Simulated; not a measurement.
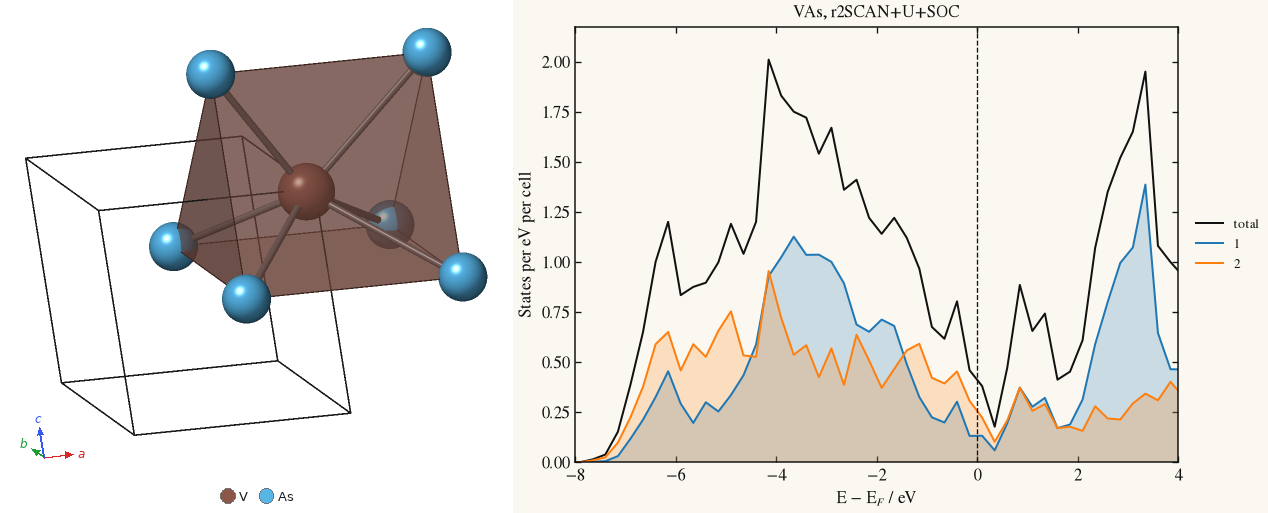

Density of states, beside the structure. Energies are counted from the Fermi level. The partial curves are projected on Löwdin-orthogonalised atomic shells.

System: VAs, space group P1, 2 atoms in the cell, a cell with substituted atoms.

Level of theory: DFT with r2SCAN, PAW plane waves, spin-orbit coupling, Ueff = 6.49 eV on V d, 6×6×6 k mesh, Fermi-Dirac smearing of 0.1 eV.

Q: The numbered curves are projections. Which is which? The candidates: As 4p, V 3d.

A: 1 is V 3d; 2 is As 4p.

Q: What is the density of states at the Fermi level?

A: It is a metal. The density of states at the Fermi level isn't well fixed here: it changes fast, and within 0.3 eV it runs from 0.22 to 0.67 per eV and cell.

The run is magnetic, with a net spin moment of 2.2 μB a cell, so time reversal doesn't pair the spinor levels. The structure was built from a prototype or by substitution, so it need not be a known phase. The atoms aren't at rest in this cell (largest force 2.9 eV/Å), so the relaxed material can differ. The cell is at 42 GPa in this functional.

Run time: the run behind this (2 atoms in its input) took 3.5 min of wall time on 2 threads (processor not recorded). The program was a development build.
